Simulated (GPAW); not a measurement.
# Work function of ZrGe2P4 monolayer at several levels, part 2 of 2

Aim: the work function of both faces of ZrGe2P4 monolayer, and its spread over functionals and bases.

GPAW 26.7.0; GPAW, PAW setups; layer in a repeated cell with vacuum, relaxation of atoms and in-plane cell (the session's first sound run).

So far, upper work function (eV): step 3 (plane waves, PBE) 5.59; step 4 (revPBE) 5.51; step 5 (LDA) 5.80.

### Step 6. OptPBE vdW: xc = "optPBE-vdW"

Level of this step: GPAW, PAW setups; slab in vacuum (GPAW).

The same geometry under optPBE-vdW, to see how far the functional moves the levels against the vacuum (the van der Waals functionals take revPBE setups).

The input, run.py:

```python
import json
import numpy as np
from ase import Atoms
from gpaw import GPAW, PW

slab = Atoms(
    ['P', 'Ge', 'P', 'Zr', 'P', 'Ge', 'P'],
    positions=[
        [-0.00000, 0.00000, 9.00000],
        [0.00000, 2.15720, 10.03934],
        [-0.00000, 2.15720, 12.38629],
        [-0.00000, -0.00000, 13.87462],
        [-0.00000, 2.15720, 15.36297],
        [-0.00000, 2.15720, 17.70991],
        [0.00000, -0.00000, 18.74926]],
    cell=[[3.73638, -0.0, 0.0], [-1.86819, 3.2358, 0.0], [0.0, 0.0, 27.7493]],
    pbc=[True, True, False])

slab.calc = GPAW(mode=PW(400), xc='optPBE-vdW', kpts={'size': (9, 9, 1), 'gamma': True},
                 occupations={'name': 'fermi-dirac', 'width': 0.05}, nbands='200%',
                 convergence={'density': 1e-05}, maxiter=200,
                 poissonsolver={'dipolelayer': 'xy'},
                 symmetry={'tolerance': 1e-3}, txt='slab.txt')
result = {}
energy = slab.get_potential_energy()
fermi = slab.calc.get_fermi_level()
v = slab.calc.get_electrostatic_potential().mean((0, 1)) - fermi
n = slab.calc.get_pseudo_density().mean((0, 1))
L = slab.cell[2, 2]
z = np.arange(len(v)) * L / len(v)
low, high = slab.positions[:, 2].min(), slab.positions[:, 2].max()
below, above = np.interp([low - 6.8, high + 6.8], z, v)
slopes = [np.interp(x, z, np.gradient(v, z)) for x in (low - 6.8, high + 6.8)]
eps = np.array([[slab.calc.get_eigenvalues(k, s) for k in range(len(slab.calc.get_ibz_k_points()))]
                for s in range(slab.calc.get_number_of_spins())]) - fermi
top, bottom = eps[eps < 0].max(), eps[eps > 0].min()
dipole = slab.get_dipole_moment()[2]
print(f'energy {energy:.4f} eV, Fermi level {fermi:.4f} eV, dipole {dipole:.5f} e A')
print(f'potential 6.8 A off the faces, from the Fermi level: lower {below:.4f} eV, upper {above:.4f} eV')
print(f'slope of the potential there: lower {slopes[0]:.5f}, upper {slopes[1]:.5f} eV/A')
print(f'nearest levels on the mesh: {top:.4f} and {bottom:.4f} eV')
print('magnetic moment', round(slab.get_magnetic_moment(), 3))
result.update(energy=energy, fermi=fermi, dipole=dipole, below=below, above=above, slopes=slopes, edges=[top, bottom],
              z=z.tolist(), v=v.tolist(), n=n.tolist(), positions=slab.positions.tolist(),
              forces=slab.get_forces(apply_constraint=False).tolist(), moments=slab.get_magnetic_moments().tolist())
json.dump(result, open('result.json', 'w'))
```

The run is started by

```bash
$ OMP_NUM_THREADS=1 OPENBLAS_NUM_THREADS=1 python run.py
```

The log of the run:

```text
energy -97.1432 eV, Fermi level -0.6917 eV, dipole 0.00078 e A
potential 6.8 A off the faces, from the Fermi level: lower 5.7700 eV, upper 5.7846 eV
slope of the potential there: lower -0.00009, upper 0.00009 eV/A
nearest levels on the mesh: -0.1346 and 0.1718 eV
magnetic moment 0.0
```

Wall time 98 s (1 thread of Intel Xeon Platinum 8259CL at 2.50GHz (Skylake/Cascade Lake), shared host); peak memory 0.48 GiB.

Numbers from this step:

```
dipole along the normal                    : 7.83e-4 e·Å
levels nearest the Fermi level on the mesh : -0.1346, 0.1718 eV from the Fermi level
upper work function                        : 5.785 eV
lower work function                        : 5.770 eV
```

The electrostatic potential energy of an electron (without an applied field's), less the Fermi level, planar mean oscillates, so the rows of the table below give means over windows of 1.73 Å about each position, cut where the curve ends. Its maxima inside the range that stand out by 2 % of the span (Å: eV): 9.5: -9.66, 11.3: 2.58, 13.0: -4.88, 14.7: -4.88, 16.5: 2.58, 18.2: -9.65. Its minima: 9.1: -12.2, 10.0: -13.0, 12.4: -10.1, 13.9: -16.3, 15.4: -10.1, 17.8: -13.0, 18.6: -12.2.

The electrostatic potential energy of an electron (without an applied field's), less the Fermi level, planar mean by z; means over each step:

| z (Å) | electrostatic potential energy of an electron (without an applied field's), less the Fermi level, planar mean (eV) |
| --- | --- |
| 0.86 | 5.77 |
| 2.59 | 5.77 |
| 4.32 | 5.77 |
| 6.05 | 5.74 |
| 7.78 | 3.01 |
| 9.51 | -10.8 |
| 11.24 | -0.573 |
| 12.97 | -8.90 |
| 14.70 | -9.25 |
| 16.43 | -0.591 |
| 18.16 | -10.7 |
| 19.89 | 2.52 |
| 21.62 | 5.75 |
| 23.35 | 5.78 |
| 25.08 | 5.78 |
| 26.81 | 5.78 |

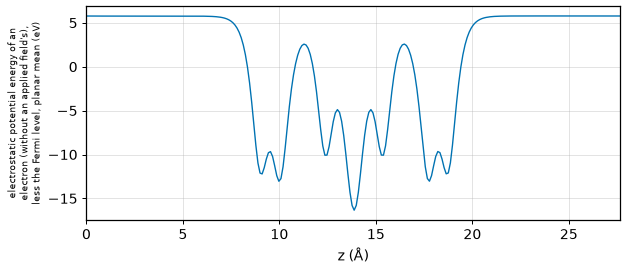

Electrostatic potential energy of an electron (without an applied field's), less the Fermi level, planar mean, plotted against z.

The upper face's work function is 5.785 eV, against 5.592 eV in the first plane-wave PBE run at this geometry.

### Step 7. Self-consistent run: xc = "vdW-DF2"

The same geometry under vdW-DF2, to see how far the functional moves the levels against the vacuum (the van der Waals functionals take revPBE setups).

run.py: that of step 6 with these lines changed.

```diff
@@ -18,3 +18,3 @@
 
-slab.calc = GPAW(mode=PW(400), xc='optPBE-vdW', kpts={'size': (9, 9, 1), 'gamma': True},
+slab.calc = GPAW(mode=PW(400), xc='vdW-DF2', kpts={'size': (9, 9, 1), 'gamma': True},
                  occupations={'name': 'fermi-dirac', 'width': 0.05}, nbands='200%',
```

The log of the run:

```text
energy -343.5987 eV, Fermi level -0.7315 eV, dipole 0.00078 e A
potential 6.8 A off the faces, from the Fermi level: lower 5.8914 eV, upper 5.9060 eV
slope of the potential there: lower -0.00009, upper 0.00009 eV/A
nearest levels on the mesh: -0.1931 and 0.2212 eV
magnetic moment 0.0
```

Elapsed: 98 s, on 1 thread; peak memory 0.48 GiB.

This step gave:

```yaml
dipole_along_the_normal: 7.81e-4 e·Å
levels_nearest_the_fermi_level_on_the_mesh: -0.1931, 0.2212 eV from the Fermi level
upper_work_function: 5.906 eV
lower_work_function: 5.891 eV
```

The electrostatic potential energy of an electron (without an applied field's), less the Fermi level, planar mean oscillates, so the rows of the table below give means over windows of 1.73 Å about each position, cut where the curve ends. Its maxima inside the range that stand out by 2 % of the span (Å: eV): 9.5: -9.63, 11.3: 2.43, 13.0: -4.97, 14.7: -4.97, 16.5: 2.44, 18.2: -9.62. Its minima: 9.1: -12.2, 10.0: -13.1, 12.4: -10.1, 13.9: -16.6, 15.4: -10.1, 17.8: -13.1, 18.6: -12.2.

The electrostatic potential energy of an electron (without an applied field's), less the Fermi level, planar mean by z; means over each step:

| z (Å) | electrostatic potential energy of an electron (without an applied field's), less the Fermi level, planar mean (eV) |
| --- | --- |
| 0.86 | 5.89 |
| 2.59 | 5.89 |
| 4.32 | 5.89 |
| 6.05 | 5.86 |
| 7.78 | 3.08 |
| 9.51 | -10.8 |
| 11.24 | -0.686 |
| 12.97 | -9.01 |
| 14.70 | -9.37 |
| 16.43 | -0.702 |
| 18.16 | -10.7 |
| 19.89 | 2.58 |
| 21.62 | 5.87 |
| 23.35 | 5.90 |
| 25.08 | 5.91 |
| 26.81 | 5.91 |

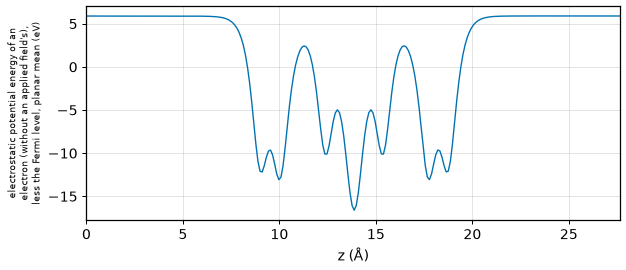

Electrostatic potential energy of an electron (without an applied field's), less the Fermi level, planar mean, plotted against z.

The upper face's work function is 5.906 eV, against 5.592 eV in the first plane-wave PBE run at this geometry.

### Step 8. Self-consistent run: xc = "RPBE"

The same geometry under RPBE, to see how far the functional moves the levels against the vacuum.

run.py: that of step 7 with these lines changed.

```diff
@@ -18,3 +18,3 @@
 
-slab.calc = GPAW(mode=PW(400), xc='vdW-DF2', kpts={'size': (9, 9, 1), 'gamma': True},
+slab.calc = GPAW(mode=PW(400), xc='RPBE', kpts={'size': (9, 9, 1), 'gamma': True},
                  occupations={'name': 'fermi-dirac', 'width': 0.05}, nbands='200%',
```

The log of the run:

```text
energy -37.4829 eV, Fermi level -0.4905 eV, dipole 0.00078 e A
potential 6.8 A off the faces, from the Fermi level: lower 5.4974 eV, upper 5.5120 eV
slope of the potential there: lower -0.00009, upper 0.00009 eV/A
nearest levels on the mesh: -0.1229 and 0.1631 eV
magnetic moment 0.0
```

Run time: 75 s. Hardware: 1 thread; peak memory 0.27 GiB.

Numbers from this step:

- levels nearest the Fermi level on the mesh: -0.1229, 0.1631 eV from the Fermi level
- upper work function: 5.512 eV
- lower work function: 5.497 eV

The upper face's work function is 5.512 eV, against 5.592 eV in the first plane-wave PBE run at this geometry.

### Step 9. Real-space grid: mode = "fd"

A real-space grid is a second complete basis, so it checks the plane-wave result.

run.py: that of step 8 with these lines changed.

```diff
@@ -3,3 +3,3 @@
 from ase import Atoms
-from gpaw import GPAW, PW
+from gpaw import GPAW
 
@@ -18,3 +18,3 @@
 
-slab.calc = GPAW(mode=PW(400), xc='RPBE', kpts={'size': (9, 9, 1), 'gamma': True},
+slab.calc = GPAW(mode='fd', h=0.18, xc='PBE', kpts={'size': (9, 9, 1), 'gamma': True},
                  occupations={'name': 'fermi-dirac', 'width': 0.05}, nbands='200%',
```

The log of the run:

```text
energy -39.7752 eV, Fermi level -5.5836 eV, dipole -0.00098 e A
potential 6.8 A off the faces, from the Fermi level: lower 5.5763 eV, upper 5.5909 eV
slope of the potential there: lower -0.00000, upper 0.00000 eV/A
nearest levels on the mesh: -0.0938 and 0.1354 eV
magnetic moment 0.0
```

Elapsed: 4.1 min, on 1 thread; peak memory 0.71 GiB.

Numbers from this step:

| Item | Value |
| --- | --- |
| dipole along the normal | -9.77e-4 e·Å |
| levels nearest the Fermi level on the mesh | -0.09375, 0.1354 eV from the Fermi level |
| upper work function | 5.591 eV |
| lower work function | 5.576 eV |

The upper face's work function is 5.591 eV, against 5.592 eV in the first plane-wave PBE run at this geometry.

### Step 10. Atomic orbitals: mode = "lcao"

Atom-centred orbitals end a few angstrom from the surface, which tests how much the density's tail matters.

run.py: that of step 9 with these lines changed.

```diff
@@ -18,4 +18,4 @@
 
-slab.calc = GPAW(mode='fd', h=0.18, xc='PBE', kpts={'size': (9, 9, 1), 'gamma': True},
-                 occupations={'name': 'fermi-dirac', 'width': 0.05}, nbands='200%',
+slab.calc = GPAW(mode='lcao', basis='dzp', h=0.18, xc='PBE', kpts={'size': (9, 9, 1), 'gamma': True},
+                 occupations={'name': 'fermi-dirac', 'width': 0.05}, nbands='120%',
                  convergence={'density': 1e-05}, maxiter=200,
```

The log of the run:

```text
energy -38.5664 eV, Fermi level -5.3649 eV, dipole -0.00098 e A
potential 6.8 A off the faces, from the Fermi level: lower 5.3576 eV, upper 5.3722 eV
slope of the potential there: lower 0.00000, upper 0.00000 eV/A
nearest levels on the mesh: -0.0870 and 0.1295 eV
magnetic moment 0.0
```

The job ended after 3.2 min (1 thread; peak memory 0.33 GiB).

Numbers from this step:

* dipole along the normal: -9.78e-4 e·Å
* levels nearest the Fermi level on the mesh: -0.08702, 0.1295 eV from the Fermi level
* upper work function: 5.372 eV
* lower work function: 5.358 eV

The electrostatic potential energy of an electron (without an applied field's), less the Fermi level, planar mean oscillates, so the rows of the table below give means over windows of 1.78 Å about each position, cut where the curve ends. Its maxima inside the range that stand out by 2 % of the span (Å: eV): 9.5: -9.84, 11.3: 2.55, 13.0: -4.96, 14.8: -4.96, 16.5: 2.56, 18.2: -9.83. Its minima: 9.1: -12.4, 10.0: -13.1, 12.5: -10.1, 13.9: -16.4, 15.3: -10.1, 17.8: -13.1, 18.7: -12.4.

The electrostatic potential energy of an electron (without an applied field's), less the Fermi level, planar mean by z; means over each step:

| z (Å) | electrostatic potential energy of an electron (without an applied field's), less the Fermi level, planar mean (eV) |
| --- | --- |
| 0.89 | 5.36 |
| 2.67 | 5.36 |
| 4.45 | 5.36 |
| 6.23 | 5.35 |
| 8.01 | 0.925 |
| 9.79 | -10.1 |
| 11.57 | -1.57 |
| 13.35 | -10.2 |
| 15.13 | -6.67 |
| 16.91 | -2.64 |
| 18.69 | -8.28 |
| 20.47 | 4.75 |
| 22.25 | 5.37 |
| 24.03 | 5.37 |
| 25.81 | 5.37 |
| 27.59 | 5.37 |

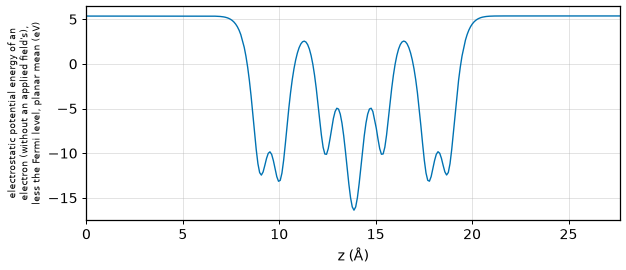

Electrostatic potential energy of an electron (without an applied field's), less the Fermi level, planar mean, plotted against z.

The upper face's work function is 5.372 eV, against 5.592 eV in the first plane-wave PBE run at this geometry.

### Step 11. All levels side by side

Times are for 1 thread of Intel Xeon Platinum 8259CL at 2.50GHz (Skylake/Cascade Lake), shared host. The series side by side:

| no. | run | upper work function (eV) | lower work function (eV) | time | memory (GiB) |
| --- | --- | --- | --- | --- | --- |
| 1 | pw | 5.592 | 5.577 | 73 s | 0.27 |
| 2 | revPBE | 5.508 | 5.493 | 73 s | 0.27 |
| 3 | LDA | 5.795 | 5.780 | 69 s | 0.27 |
| 4 | optPBE vdW | 5.785 | 5.770 | 98 s | 0.48 |
| 5 | vdW DF2 | 5.906 | 5.891 | 98 s | 0.48 |
| 6 | RPBE | 5.512 | 5.497 | 75 s | 0.27 |
| 7 | fd | 5.591 | 5.576 | 4.1 min | 0.71 |
| 8 | lcao | 5.372 | 5.358 | 3.2 min | 0.33 |

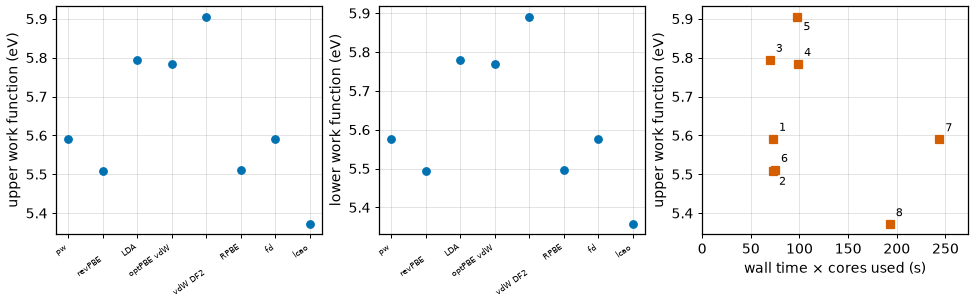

The series as plots; the last panel sets the first result against cost, with the runs numbered as in the table.

### Step 12. Side by side

Results and costs are gathered.

This step: comparison of work functions, dipole and cost (GPAW 26.7.0).

Ladder, by row:

| step | code | work function, upper (eV) | work function, lower (eV) | dipole (e Å) | wall time (s) | peak memory (GiB) | threads |
| --- | --- | --- | --- | --- | --- | --- | --- |
| pw | GPAW | 5.592 | 5.577 | 7.88e-4 | 72.59 | 0.27 | 1 |
| revPBE | GPAW | 5.508 | 5.493 | 7.83e-4 | 72.58 | 0.27 | 1 |
| LDA | GPAW | 5.795 | 5.78 | 8.05e-4 | 69.23 | 0.27 | 1 |
| optPBE-vdW | GPAW | 5.785 | 5.77 | 7.83e-4 | 98.34 | 0.48 | 1 |
| vdW-DF2 | GPAW | 5.906 | 5.891 | 7.81e-4 | 97.6 | 0.48 | 1 |
| RPBE | GPAW | 5.512 | 5.497 | 7.81e-4 | 74.55 | 0.27 | 1 |
| fd | GPAW | 5.591 | 5.576 | -9.77e-4 | 243.5 | 0.71 | 1 |
| lcao | GPAW | 5.372 | 5.358 | -9.78e-4 | 192.6 | 0.33 | 1 |

### Step 13. A changed run

One more run, with changed settings.

This step: GPAW, PAW setups; slab in vacuum (GPAW 26.7.0).

run.py: that of step 10 with these lines changed.

```diff
@@ -3,3 +3,3 @@
 from ase import Atoms
-from gpaw import GPAW
+from gpaw import GPAW, PW
 
@@ -18,5 +18,5 @@
 
-slab.calc = GPAW(mode='lcao', basis='dzp', h=0.18, xc='PBE', kpts={'size': (9, 9, 1), 'gamma': True},
-                 occupations={'name': 'fermi-dirac', 'width': 0.05}, nbands='120%',
-                 convergence={'density': 1e-05}, maxiter=200,
+slab.calc = GPAW(mode=PW(400), xc='PBE', kpts={'size': (9, 9, 1), 'gamma': True},
+                 occupations={'name': 'fermi-dirac', 'width': 0.05}, nbands='200%',
+                 convergence={'density': 1e-05}, maxiter=50,
                  poissonsolver={'dipolelayer': 'xy'},
@@ -31,4 +31,4 @@
 low, high = slab.positions[:, 2].min(), slab.positions[:, 2].max()
-below, above = np.interp([low - 6.8, high + 6.8], z, v)
-slopes = [np.interp(x, z, np.gradient(v, z)) for x in (low - 6.8, high + 6.8)]
+below, above = np.interp([low - 1.0, high + 1.0], z, v)
+slopes = [np.interp(x, z, np.gradient(v, z)) for x in (low - 1.0, high + 1.0)]
 eps = np.array([[slab.calc.get_eigenvalues(k, s) for k in range(len(slab.calc.get_ibz_k_points()))]
@@ -38,3 +38,3 @@
 print(f'energy {energy:.4f} eV, Fermi level {fermi:.4f} eV, dipole {dipole:.5f} e A')
-print(f'potential 6.8 A off the faces, from the Fermi level: lower {below:.4f} eV, upper {above:.4f} eV')
+print(f'potential 1.0 A off the faces, from the Fermi level: lower {below:.4f} eV, upper {above:.4f} eV')
 print(f'slope of the potential there: lower {slopes[0]:.5f}, upper {slopes[1]:.5f} eV/A')
```

The log of the run:

```text
energy -39.7539 eV, Fermi level -0.5827 eV, dipole 0.00079 e A
potential 1.0 A off the faces, from the Fermi level: lower 3.3426 eV, upper 3.3570 eV
slope of the potential there: lower -6.33092, upper 6.33154 eV/A
nearest levels on the mesh: -0.0948 and 0.1358 eV
magnetic moment 0.0
```

Run time: 70 s. Hardware: 1 thread; peak memory 0.27 GiB.

The run finished. A setting was moved off its sound value on purpose, so it serves as a test and not as the result.

The fault put into the input: the potential probed 1 A off the face (probe = 1.0).

### Step 14. Results

- work function, upper and lower face: 5.592 and 5.577 eV
- dipole along the normal: 7.9e-4 e Å, near the numerical noise

**Reading.** With plane waves and PBE the work function is 5.59 eV on the upper face and 5.58 eV on the lower. Over the sound runs of the table the upper face's work function spans 5.372 (lcao) to 5.906 eV (vdW-DF2). Atomic orbitals miss the plane-wave value by -0.22 eV, since they describe the tail of the density in the vacuum poorly. The starting lattice was a guess from atomic radii; the relaxation moved it by 4 %. The small printed dipole stands for a step of -12 meV from the lower to the upper face, and the probes find 15 meV; values this small are near the numerical noise of both. The layer's cell and atoms come from the relaxation; spin-orbit coupling and temperature are left out.

[Logs are printed without paths, hosts, clocks, repeated set-up lines and the standing remarks that a program may print on its own settings, such as how far it seeks lower states.]

[Hosts, paths, dates, database ids (printed as entryN), source tags and the programs' standing remarks are cut or masked in the printed files.]
